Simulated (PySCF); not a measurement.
```csv
atom,x (Å),y (Å),z (Å)
C,-1.7077,-1.8820,0.8956
C,-1.3046,-0.7371,0.3603
C,-2.1022,-0.0051,-0.6734
P,0.2996,-0.0694,0.9761
C,0.0066,1.7490,0.8215
C,1.2522,-0.3333,-0.6294
C,2.7011,-0.0204,-0.3824
F,3.4847,-0.3350,-1.4322
F,3.1953,-0.6863,0.6692
F,2.9164,1.2833,-0.1422
H,-2.6275,-2.3632,0.6017
H,-1.1265,-2.3795,1.6542
H,-1.4961,0.2319,-1.5466
H,-2.4881,0.9282,-0.2658
H,-2.9462,-0.6122,-0.9941
H,-0.2772,2.0428,-0.1872
H,0.9173,2.2718,1.1071
H,-0.7788,2.0236,1.5236
H,0.8957,0.2903,-1.4516
H,1.1808,-1.3868,-0.9074
```

Geometry: GFN2-xTB.

Computed with PySCF, PBE0/pcSseg-1, SCF density, gas phase, non-relativistic.

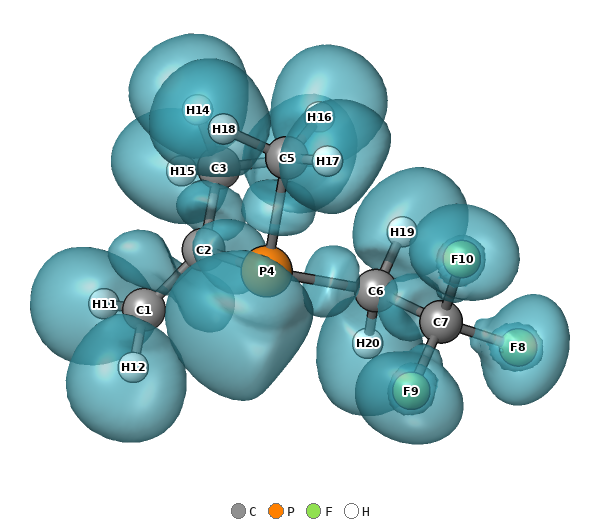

C6H10F3P (SMILES C=C(C)P(C)CC(F)(F)F). Isosurface of the ELF at 0.75 (cyan), seen at a tilt. Only the valence region is drawn (cores and ρ < 0.01 e/Å³ removed).

Where are the electrons localised?

Answer. At this value the surface marks out three regions between bonded C–C atoms (shared pairs), three regions between bonded C–P atoms (shared pairs), ten regions around hydrogen nuclei, three regions on F in which the atom's valence shell and bonds are merged and one lobe on P, pointing away from the bonds (lone pairs).

Values along some short contacts:
C–C (1.33 Å): the ELF peaks at about 0.95 between the atoms: a multiple bond. C–F (1.34 Å): the ELF peaks at about 0.85 between the atoms; a polar covalent bond.

The PBE0/pcSseg-1 NMR shielding run behind this (20 atoms in its input) took 57 s of wall time on one thread of Intel Xeon Platinum 8488C, with a peak memory of 1.1 GiB. The host was shared with other jobs, which can slow a run.
